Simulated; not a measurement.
# SrSn2As2: a trial structure relaxed, part 3 of 3

Aim: relax SrSn2As2 from this start, ThCr2Si2 type (I4/mmm, No. 139), and see where it ends.

DFT PBE, scalar-relativistic, plane waves, PAW.

## Step 4: The relaxation

File input.yaml:

```yaml
crystal:
  lattice:
    - [-2.2006567386, 2.2006567386, 7.1979184388]
    - [2.2006567386, -2.2006567386, 7.1979184388]
    - [2.2006567386, 2.2006567386, -7.1979184388]
  atoms:
    - { symbol: Sr, position: [0.0, 0.0, 0.0] }
    - { symbol: Sn, position: [0.25, 0.75, 0.5] }
    - { symbol: Sn, position: [0.75, 0.25, 0.5] }
    - { symbol: As, position: [0.5856114076, 0.5856114076, 0.0] }
    - { symbol: As, position: [0.4143885924, 0.4143885924, 0.0] }
basis:
  ecutwfc: 420
kpoints:
  mp_grid: { grid: [12, 12, 12] }
hamiltonian:
  xc: pbe
scf:
  occupations: { method: gaussian, width: 0.1 }
output:
  forces: true
  stress: true
  eigenvalues: true
relax:
  adjacent_minimum: "off"
  f_tol: 0.01
  max_steps: 80
  cell: { stress_tol: 0.05 }
```

On the command line:

```sh
> dft run input.yaml --threads 1 --pin off --max-ram 2560MiB --backend cpu --events-out ev --progress --plain --runs-dir out
```

Log:

```text
Warning: RAYON_NUM_THREADS=1 ignored (pool sized by the plan → 1); use --threads N
basis.fft_grid_basis auto: the FFT boxes are laid along the combinations [[1, 0, 1], [0, 1, 1], [0, 0, 1]] of the cell's own vectors, 4.401, 4.401 and 7.842 Å long. The dense box has 30×30×54 points. Along the cell's own vectors, as sized, it would have 54×54×54, 3.24 times as many. Of the 16 symmetry operations that the crystal satisfies within crystal.symmetry.tolerance (time reversal apart; of a slab, those that keep its plane) the dense box along the cell's own vectors carries 16, and the one as laid loses 12 of those. basis.fft_grid_basis: typed keeps the cell's own vectors: state it where this run's energies or levels are differenced outside the engine with another run's, or held beside a run that keeps those vectors.
Engine: dft, aarch64-unknown-linux-gnu
Pseudopotentials: kind: paw
Pseudopotential: Sr, paw, valence charge 10, recommended cutoff 420 eV (normal), Sr.paw
Pseudopotential: Sn, paw, valence charge 14, recommended cutoff 420 eV (normal), Sn.paw
Pseudopotential: As, paw, valence charge 15, recommended cutoff 420 eV (normal), As.paw
Functional definition: PBE
  parameter kappa = 0.804
  parameter beta = 0.06672455060314922
  exchange = pbe_x(kappa = kappa, mu = beta*pi^2/3)
  correlation = pbe_c(beta = beta)
Crystal: 5 atoms, lattice volume = 139.435 Å³
Basis set: ecut = 420 eV, 2753 PW (Γ), FFT grids on a1+a3, a2+a3, a3, exchange–correlation on 60×60×108 points (8 copies of the dense FFT grid, shifted against one another)
Bands: 41, of which v1, the nominal top of the filled ones, is band 34 counted from 1 (33 counted from 0)
Symmetry: 16 space group operations
Space group: I4/mmm (ITA 139), of the structure as read, at distance tolerance 5.2e-5 Å
k-points: 163 of 1728
Non-local potential: Sr, projectors of the file, l = 0: 3, l = 1: 2, l = 2: 2
Non-local potential: Sn, projectors of the file, l = 0: 2, l = 1: 2, l = 2: 2, l = 3: 2
Non-local potential: As, projectors of the file, l = 0: 2, l = 1: 2, l = 2: 3, l = 3: 1
PAW form: soft (Blöchl's): semilocal exchange-correlation on the pseudo side does not see the compensation charge
PAW one-centre angular grid: Sr, 110 points (default); XC on 64 Gauss nodes
PAW one-centre angular grid: Sn, 590 points (default); XC on 64 Gauss nodes
PAW one-centre angular grid: As, 590 points (default); XC on 64 Gauss nodes
Initial density: superposition of atomic densities (neutral atoms: chi_scale 0, normalization atom), corrected by the library's trained network
Initial wavefunctions: pseudopotential atomic-orbital guess
Functional: x = pbe(κ = 0.804, μ = 0.2195149727645171), c = pbe(β = 0.06672455060314922)
SCF iter   1: F=—  HF=-25306.774581 eV  |F-HF|=—  |Δ(HF+E_count)|=         —  Δρ=1.70e-3  dr2=8.86e-3  ethr=1.77e-3  ⟨swp⟩=8.3  Hψ=30336  notcnv=0  defer=2
preconditioner: auto → Kerker (q_TF=auto, 2.421 Å⁻¹)  [metal: Δε(μ)=0.009 eV  Ē_g=7.428 eV  σ=0.100 eV  W_gap=0.05  n_scr=32 (ndim 8)  ℏωp=14.1 eV  f_vac=0.000  D(μ)=2.35/eV (n_scr^D=12)]
SCF iter   2: F=—  HF=-25306.773686 eV  |F-HF|=—  |Δ(HF+E_count)|=   8.95e-4  Δρ=1.07e-3  dr2=2.92e-3  ethr=1.30e-5  ⟨swp⟩=2.9  Hψ=14145  notcnv=0  defer=10
SCF iter   3: F=—  HF=-25306.773640 eV  |F-HF|=—  |Δ(HF+E_count)|=   4.61e-5  Δρ=4.50e-4  dr2=8.34e-4  ethr=4.29e-6  ⟨swp⟩=2.0  Hψ=11720  notcnv=0  defer=10
SCF iter   4: F=—  HF=-25306.773424 eV  |F-HF|=—  |Δ(HF+E_count)|=   2.16e-4  Δρ=2.40e-4  dr2=2.87e-4  ethr=1.23e-6  ⟨swp⟩=2.0  Hψ=11751  notcnv=0  defer=10
SCF iter   5: F=—  HF=-25306.773398 eV  |F-HF|=—  |Δ(HF+E_count)|=   2.59e-5  Δρ=1.57e-4  dr2=1.32e-4  ethr=4.22e-7  ⟨swp⟩=1.0  Hψ=6361  notcnv=0  defer=10
SCF iter   6: F=—  HF=-25306.773374 eV  |F-HF|=—  |Δ(HF+E_count)|=   2.45e-5  Δρ=4.64e-5  dr2=1.34e-5  ethr=1.94e-7  ⟨swp⟩=2.9  Hψ=11565  notcnv=0  defer=10
SCF iter   7: F=—  HF=-25306.773352 eV  |F-HF|=—  |Δ(HF+E_count)|=   2.14e-5  Δρ=2.16e-5  dr2=3.02e-6  ethr=1.97e-8  ⟨swp⟩=2.5  Hψ=9913  notcnv=0  defer=10
SCF iter   8: F=—  HF=-25306.773351 eV  |F-HF|=—  |Δ(HF+E_count)|=   7.78e-7  Δρ=9.22e-6  dr2=3.85e-7  ethr=4.45e-9  ⟨swp⟩=2.0  Hψ=7338  notcnv=0  defer=10
SCF iter   9: F=-25306.773351 eV  HF=-25306.773351 eV  |F-HF|=5.70e-8  |Δ(HF+E_count)|=   7.54e-8  Δρ=3.55e-6  dr2=6.03e-8  ethr=1.47e-10  ⟨swp⟩=10.4  Hψ=28793  notcnv=0
SCF 1 converged in 9 iterations: F = -25306.773351 eV  dr2 = 6.03e-8
relax step   1: F+E_penalty+E_count = -25306.77335136 eV  Δ(F+E_penalty+E_count) = +0.000e0 eV  max|allowed force component| = 2.371e-3 eV/Å  Δτ_max = 0.0000 Å  P = +0.119 GPa  Ω = 139.435 Å³  (9 SCF iters, dr2 threshold 1.00e-7 eV, accepted)
Crystal: 5 atoms, lattice volume = 139.780 Å³
Basis set: ecut = 420 eV, 2769 PW (Γ), FFT grids on a1+a3, a2+a3, a3, exchange–correlation on 60×60×108 points (8 copies of the dense FFT grid, shifted against one another)
Initial density: handed on by an earlier stage of this run
Initial wavefunctions: those handed on with the density
iter 1 solved again at ethr=8.49e-7 eV; its pass at ethr=3.10e-3 eV (dr2=5.77e-4 eV) is discarded
SCF iter   1: F=—  HF=-25306.776850 eV  |F-HF|=—  |Δ(HF+E_count)|=         —  Δρ=4.71e-4  dr2=6.53e-4  ethr=8.49e-7  ⟨swp⟩=2.7  Hψ=36895  notcnv=0
preconditioner: auto → Kerker (q_TF=auto, 2.420 Å⁻¹)  [metal: Δε(μ)=0.024 eV  Ē_g=7.402 eV  σ=0.100 eV  W_gap=0.14  n_scr=32 (ndim 8)  ℏωp=14.0 eV  f_vac=0.000  D(μ)=2.27/eV (n_scr^D=10)]
SCF iter   2: F=—  HF=-25306.776784 eV  |F-HF|=—  |Δ(HF+E_count)|=   6.55e-5  Δρ=3.11e-4  dr2=3.22e-4  ethr=8.49e-7  ⟨swp⟩=1.0  Hψ=6683  notcnv=0
SCF iter   3: F=—  HF=-25306.776698 eV  |F-HF|=—  |Δ(HF+E_count)|=   8.62e-5  Δρ=6.47e-5  dr2=1.70e-5  ethr=4.73e-7  ⟨swp⟩=2.0  Hψ=7357  notcnv=0
SCF iter   4: F=—  HF=-25306.776698 eV  |F-HF|=—  |Δ(HF+E_count)|=   2.73e-7  Δρ=3.51e-5  dr2=3.24e-6  ethr=2.50e-8  ⟨swp⟩=2.0  Hψ=12078  notcnv=0
SCF iter   5: F=—  HF=-25306.776698 eV  |F-HF|=—  |Δ(HF+E_count)|=   1.95e-8  Δρ=1.41e-5  dr2=7.68e-7  ethr=4.77e-9  ⟨swp⟩=2.0  Hψ=12080  notcnv=0
SCF iter   6: F=-25306.776698 eV  HF=-25306.776698 eV  |F-HF|=7.49e-9  |Δ(HF+E_count)|=   6.34e-8  Δρ=6.34e-6  dr2=7.76e-8  ethr=7.35e-10  ⟨swp⟩=6.8  Hψ=28218  notcnv=0
SCF 2 converged in 6 iterations: F = -25306.776698 eV  dr2 = 7.76e-8
relax step   2: F+E_penalty+E_count = -25306.77669841 eV  Δ(F+E_penalty+E_count) = -3.347e-3 eV  max|allowed force component| = 5.108e-3 eV/Å  Δτ_max = 0.0070 Å  P = +0.005 GPa  Ω = 139.780 Å³  energy of the carried Pulay correction = -4.623e-5 eV  (6 SCF iters, dr2 threshold 5.00e-7 eV, accepted)
Crystal: 5 atoms, lattice volume = 139.748 Å³
iter 1 solved again at ethr=9.67e-8 eV; its pass at ethr=3.10e-3 eV (dr2=6.58e-5 eV) is discarded
SCF iter   1: F=—  HF=-25306.776836 eV  |F-HF|=—  |Δ(HF+E_count)|=         —  Δρ=1.09e-4  dr2=6.70e-5  ethr=9.67e-8  ⟨swp⟩=3.0  Hψ=33662  notcnv=0
preconditioner: auto → Kerker (q_TF=auto, 2.420 Å⁻¹)  [metal: Δε(μ)=0.009 eV  Ē_g=7.402 eV  σ=0.100 eV  W_gap=0.05  n_scr=32 (ndim 8)  ℏωp=14.0 eV  f_vac=0.000  D(μ)=2.26/eV (n_scr^D=10)]
SCF iter   2: F=—  HF=-25306.776811 eV  |F-HF|=—  |Δ(HF+E_count)|=   2.49e-5  Δρ=7.32e-5  dr2=3.35e-5  ethr=9.67e-8  ⟨swp⟩=1.0  Hψ=6683  notcnv=0
SCF iter   3: F=—  HF=-25306.776805 eV  |F-HF|=—  |Δ(HF+E_count)|=   5.85e-6  Δρ=1.95e-5  dr2=1.89e-6  ethr=4.92e-8  ⟨swp⟩=2.0  Hψ=7448  notcnv=0
SCF iter   4: F=—  HF=-25306.776802 eV  |F-HF|=—  |Δ(HF+E_count)|=   3.20e-6  Δρ=9.52e-6  dr2=2.33e-7  ethr=2.78e-9  ⟨swp⟩=2.0  Hψ=8696  notcnv=0
SCF iter   5: F=-25306.776802 eV  HF=-25306.776802 eV  |F-HF|=1.77e-8  |Δ(HF+E_count)|=   1.68e-8  Δρ=2.77e-6  dr2=1.78e-8  ethr=4.35e-11  ⟨swp⟩=4.6  Hψ=33181  notcnv=0
SCF 3 converged in 5 iterations: F = -25306.776802 eV  dr2 = 1.78e-8
relax step   3: F+E_penalty+E_count = -25306.77680209 eV  Δ(F+E_penalty+E_count) = -1.037e-4 eV  max|allowed force component| = 2.259e-4 eV/Å  Δτ_max = 0.0008 Å  P = +0.013 GPa  Ω = 139.748 Å³  energy of the carried Pulay correction = -4.232e-5 eV  (5 SCF iters, dr2 threshold 2.96e-8 eV, accepted)
Initial wavefunctions: pseudopotential atomic-orbital guess (no wavefunctions were taken with the density)
iter 1 solved again at ethr=8.66e-7 eV; its pass at ethr=3.10e-3 eV (dr2=5.89e-4 eV) is discarded
SCF iter   1: F=—  HF=-25306.776869 eV  |F-HF|=—  |Δ(HF+E_count)|=         —  Δρ=1.12e-5  dr2=4.82e-8  ethr=8.66e-7  ⟨swp⟩=3.2  Hψ=45920  notcnv=0
eigensolver tolerance schedule: the retry pair's looser diagonalisation over-reported the residual by 12206.50 of it (diagonalisation noise at an unbounded share of the residual, at the tolerance the schedule requests for it); recorded, not acted on — ethr = c·dr2/N_el stays at c = 1.0e-1
SCF iter   2: F=—  HF=-25306.776850 eV  |F-HF|=—  |Δ(HF+E_count)|=   1.97e-5  Δρ=5.88e-6  dr2=1.71e-8  ethr=7.09e-11  ⟨swp⟩=4.0  Hψ=18785  notcnv=0
SCF iter   3: F=—  HF=-25306.776850 eV  |F-HF|=—  |Δ(HF+E_count)|=   1.15e-7  Δρ=3.54e-6  dr2=7.59e-9  ethr=2.52e-11  ⟨swp⟩=2.1  Hψ=9188  notcnv=0
SCF iter   4: F=—  HF=-25306.776850 eV  |F-HF|=—  |Δ(HF+E_count)|=   6.43e-8  Δρ=6.53e-7  dr2=1.16e-9  ethr=1.12e-11  ⟨swp⟩=2.0  Hψ=10448  notcnv=0
SCF iter   5: F=—  HF=-25306.776850 eV  |F-HF|=—  |Δ(HF+E_count)|=  2.55e-11  Δρ=5.38e-7  dr2=3.70e-10  ethr=1.71e-12  ⟨swp⟩=2.0  Hψ=12015  notcnv=0
SCF iter   6: F=-25306.776850 eV  HF=-25306.776850 eV  |F-HF|=1.46e-11  |Δ(HF+E_count)|=  3.20e-10  Δρ=9.80e-8  dr2=3.65e-11  ethr=1.00e-12  ⟨swp⟩=3.8  Hψ=33319  notcnv=0
SCF 4 converged in 6 iterations: F = -25306.776850 eV  dr2 = 3.65e-11
relax step   4: F+E_penalty+E_count = -25306.77684970 eV  Δ(F+E_penalty+E_count) = -4.761e-5 eV  max|allowed force component| = 2.189e-4 eV/Å  Δτ_max = 0.0000 Å  P = +0.013 GPa  Ω = 139.748 Å³  stress off target by 1.55e-2 GPa  SCF on the basis re-selected at this cell (its energy is not comparable with the rows above)  (6 SCF iters)
basis re-selected at this cell: Δ(F+E_penalty+E_count) = -4.761e-5 eV, ΔP = -0.000 GPa vs the last step (what re-selecting the basis moved, of the pressure what is left beyond the Pulay correction that the steps carried, after the strain that the cell walked since its last selection, with what the two solves' SCF thresholds leave and, on support functions, any second-order correction that the steps lacked; it is no measure of the basis error at this ecutwfc). This SCF's stress stands 1.55e-2 GPa from its target on what of the cell is left free (relax.cell.stress_tol is 5.00e-2 GPa) and its largest allowed force component is 2.19e-4 eV/Å (relax.f_tol is 1.00e-2 eV/Å): within both
SCF converged after 6 iterations
Free energy (F): -25306.776850 eV
Harris-Foulkes:  -25306.776850 eV  (|F-HF|=1.46e-11)
Internal energy: -25306.765536 eV  (E = F + TS)
E sigma→0 (E₀):  -25306.771193 eV
Entropy (-TS):   -0.011313 eV (-2.263 meV/atom)
Fermi energy:    9.349116 eV
--- Per-component energies (eV) ---
  E_band       = -777.270410
  E_kinetic    = 821.520311
  E_local      = -6348.546624  (includes V_loc(G=0)·N_el)
  E_nonlocal   = -1205.660860
  E_hartree    = 3374.257184
  E_xc         = -1097.567676
  E_vxc        = -513.093944  (∫ρ·V_xc dr)
  E_paw        = -14633.207186  (= ΣΔE_a)
  E_vpaw       = -280.003620  (= ΣTr[D̂ρ^β])
  E_aug_tail   = 0.000014  (compensation charges beyond the density's cutoff)
  E_ewald      = -6217.560700
  E_smearing   = -0.011313  (= −TS)
  E_closure    = -0.000000  (closes the sum)
  Σ components = -25306.776850   (vs F -25306.776850, Δ=0.00e0)
--- Forces (eV/Å), atoms counted from 1 ---
  atom   1  Sr    -0.00000000    -0.00000000     0.00000000
  atom   2  Sn     0.00000000     0.00000000     0.00000000
  atom   3  Sn    -0.00000000    -0.00000000    -0.00000000
  atom   4  As    -0.00000000     0.00000000    -0.00021886
  atom   5  As     0.00000000     0.00000000     0.00021886
  max |Σ_I F_I| component: 3.47e-18 eV/Å
--- Stress (GPa, compression-positive) ---
        0.015503      -0.000000       0.000000
       -0.000000       0.015503      -0.000000
        0.000000       0.000000       0.008886
  P = ⅓ Tr σ = 0.0133 GPa (0.133 kbar)
--- Band table (eV; the first three rows and the last of 163) ---
  k-point 0: bands = ["-26.3051", "-26.1066", "-26.0374", "-26.0374", "-26.0001", "-26.0001", "-25.9969", "-25.9484", "-25.9455", "-25.9444", "-25.9415", "-12.4368", "-12.3268", "-12.3068", "-12.2667", "-12.2667", "-12.1717", "-12.1717", "-12.1550", "-12.0921", "-11.9763", "-8.3708", "-8.2774", "-8.2774", "-2.8478", "-0.1253", "0.0146", "6.0063", "7.0465", "7.0465", "7.5280", "7.6623", "7.6623", "8.2655", "9.8909", "10.5260", "10.5260", "11.1030", "11.1274", "13.0094", "13.1820"]
  k-point 1: bands = ["-26.3047", "-26.1066", "-26.0374", "-26.0372", "-26.0001", "-26.0001", "-25.9969", "-25.9484", "-25.9454", "-25.9444", "-25.9414", "-12.4232", "-12.3198", "-12.2986", "-12.2678", "-12.2598", "-12.1793", "-12.1711", "-12.1606", "-12.0982", "-11.9926", "-8.3684", "-8.2886", "-8.2832", "-2.7821", "-0.1054", "0.0972", "5.1838", "6.8162", "7.1489", "7.3933", "7.6952", "8.0194", "8.3450", "10.3187", "10.4475", "10.4840", "11.4710", "11.5498", "12.7325", "13.1197"]
  k-point 2: bands = ["-26.3036", "-26.1068", "-26.0374", "-26.0369", "-26.0001", "-26.0001", "-25.9968", "-25.9483", "-25.9453", "-25.9444", "-25.9414", "-12.3942", "-12.2924", "-12.2762", "-12.2709", "-12.2409", "-12.1999", "-12.1814", "-12.1693", "-12.1149", "-12.0314", "-8.3621", "-8.3151", "-8.2990", "-2.6144", "-0.0470", "0.3387", "4.2091", "6.3885", "6.5705", "6.9007", "7.6127", "8.2781", "9.0588", "10.7020", "10.8163", "11.2175", "11.5765", "12.0158", "12.0875", "12.2816"]
  k-point 162: bands = ["-26.3051", "-26.1066", "-26.0374", "-26.0374", "-26.0001", "-26.0001", "-25.9969", "-25.9484", "-25.9455", "-25.9444", "-25.9415", "-12.4368", "-12.3269", "-12.3068", "-12.2667", "-12.2667", "-12.1717", "-12.1717", "-12.1550", "-12.0921", "-11.9763", "-8.3721", "-8.2775", "-8.2775", "-2.5636", "-1.5211", "1.9432", "4.8723", "5.9720", "6.7164", "6.7164", "8.9665", "8.9665", "9.1343", "9.1343", "9.3534", "10.7435", "11.3945", "12.5683", "12.7432", "13.1919"]
--- Relaxed structure (3 steps of the walk, 3 accepted, 1 SCFs on fresh bases) ---
  F+E_penalty+E_count = -25306.77684970 eV   max|allowed force component| = 2.189e-4 eV/Å   (the final SCF, on the basis selected at the relaxed cell)
  cell:  # Å, volume = 139.7477 Å³
    - [-2.1921676519042346, 2.1921676519042346, 7.270046904711588]
    - [2.1921676519042346, -2.1921676519042346, 7.270046904711588]
    - [2.1921676519042346, 2.1921676519042346, -7.270046904711588]
  atoms:
    - { symbol: Sr, position: [-3.0125436449548275e-21, -3.012543644954863e-21, -5.121061927801117e-35] }
    - { symbol: Sn, position: [0.25000000000000006, 0.75, 0.5] }
    - { symbol: Sn, position: [0.75, 0.25000000000000006, 0.5] }
    - { symbol: As, position: [0.5850686881403828, 0.5850686881403828, -4.056519807528838e-34] }
    - { symbol: As, position: [0.4149313118596174, 0.4149313118596174, -3.5263280217901735e-34] }
```

Wall time 4 min (1 thread of Arm Neoverse V2, shared host); peak memory 0.87 GiB.

The steps of the relaxation:

| step | E - E(step 1) (eV/cell) | largest force component (eV/Å) | pressure (GPa) | volume (Å³) |
| --- | --- | --- | --- | --- |
| 1 | 0.0000 | 0.0024 | 0.12 | 139.43 |
| 2 | -0.0033 | 0.0051 | 0.01 | 139.78 |
| 3 | -0.0035 | 0.0002 | 0.01 | 139.75 |
| 4 | -0.0035 | 0.0002 | 0.01 | 139.75 |

Step 1 is the start. Step 4 repeats the geometry before it on a plane-wave basis chosen anew for that cell, so its energy need not be comparable with the rows above.

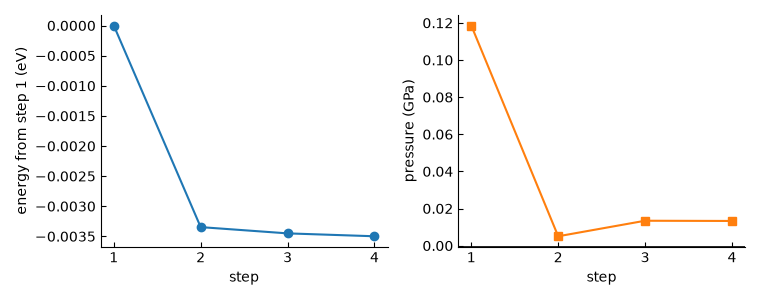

Energy and pressure along the relaxation.

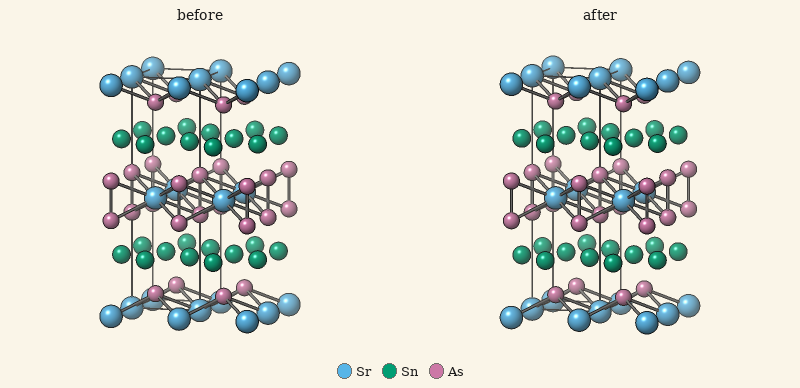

Before and after, at one scale. The change is too small to see at this scale.

Lengths and angles in the start's conventional setting:

|  | before | after | change |
| --- | --- | --- | --- |
| a (Å) | 4.401 | 4.384 | -0.4 % |
| b (Å) | 4.401 | 4.384 | -0.4 % |
| c (Å) | 14.396 | 14.540 | +1.0 % |
| volume (Å³/atom) | 27.89 | 27.95 | +0.2 % |
| shortest distance (Å) | 2.465 | 2.474 | +0.4 % |
| space group (0.01 Å) | I4/mmm | I4/mmm | same |

The run keeps the 16 symmetry operations of the start, so it could not have lowered the symmetry.

## Step 5: Results

The summary covers parts 1 to 3. Changes of volume or cell count from the first structure of part 1.

Formation energies count from the elements, computed with the same settings in runs not shown here.

```
                          quantity                                                                       value
               cell (conventional)  a = 4.384 Å, b = 4.384 Å, c = 14.540 Å, α = 90.00°, β = 90.00°, γ = 90.00°
                       space group                                                            I4/mmm (No. 139)
                            volume                                                               27.95 Å³/atom
                   gap on the mesh                                                                none (metal)
formation energy from the elements                                                              -0.371 eV/atom
```

What this shows: The space group stayed I4/mmm, and from the first guess the volume went from 27.02 to 27.95 Å³/atom. With -0.37 eV/atom it lies under the elements, which doesn't yet make it stable against other compounds of them.
